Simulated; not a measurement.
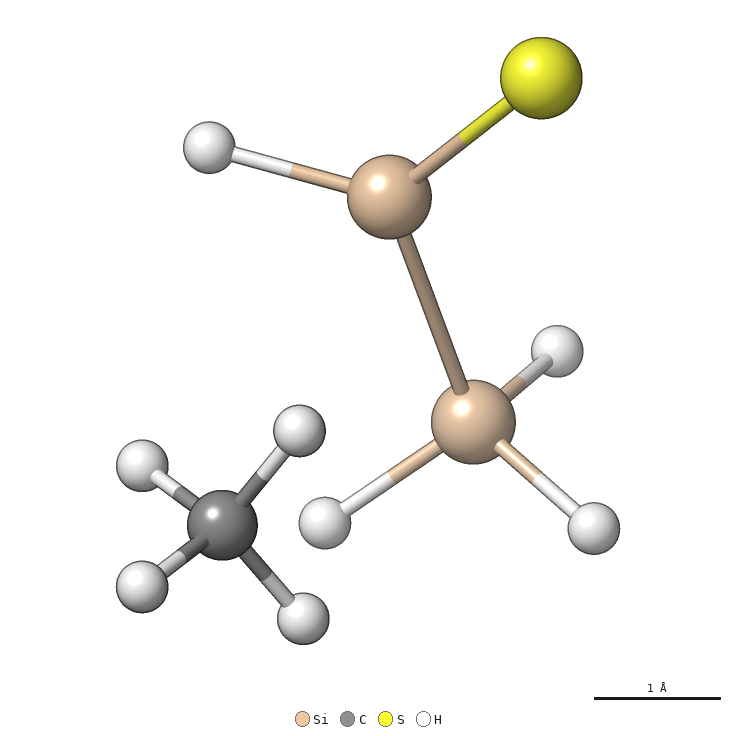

The picture shows a molecular structure as a ball-and-stick model. Every bond is drawn as one stick, whatever its order.

The geometry was computed by an optimisation with PBE0-D4/def2-TZVP.

Description:

Formula CH8SSi2. Judged by distances it falls into 2 fragments: H4SSi2, CH4. The point group is C1. Coordination: 1 Si trigonal planar; 1 C tetrahedral; 1 Si tetrahedral.

Run time: the PBE0-D4/def2-TZVP run behind this (12 atoms in its input) took 66 s of wall time on 4 threads of Arm Neoverse V2. The host was shared, so the time is rough. The program was a development build.
